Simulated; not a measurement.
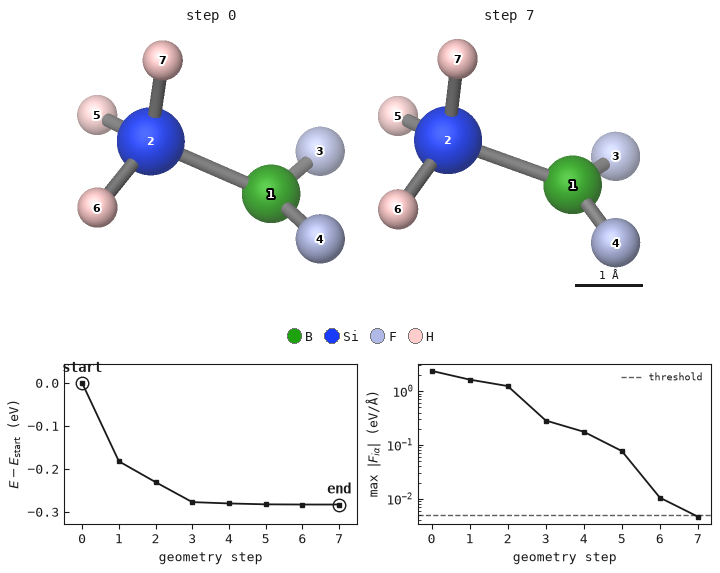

First and last geometry of a relaxation of BSiH₃F₂, with the history of the run. Style: ball-and-stick. Shown from a free direction.

All numbers below come from RKS PBE0-D4/def2-TZVP. (force threshold 0.005 eV/Å; at most 200 steps)

Read the history and describe the run.

It converged. The energy falls by 0.283 eV in 7 geometry steps. Largest force component: 2.4 eV/Å at the start, 0.0047 eV/Å at the end. The largest move after the best rigid fit is that of B1, 0.17 Å. By element the largest moves are B 0.17 Å, F 0.09 Å, H 0.05 Å, Si 0.03 Å. Among the contacts that change: B1–F3 1.354 → 1.319 Å, Si2–H5 1.490 → 1.485 Å, B1–Si2 2.039 → 2.035 Å. Among the angles between lasting bonds that change: B1–Si2–H7 111.2° → 108.2°, Si2–B1–F3 119.1° → 121.9°, H5–Si2–H6 107.8° → 109.9°. The run took 11 s on 4 threads of Arm Neoverse V2, with other jobs on the host.
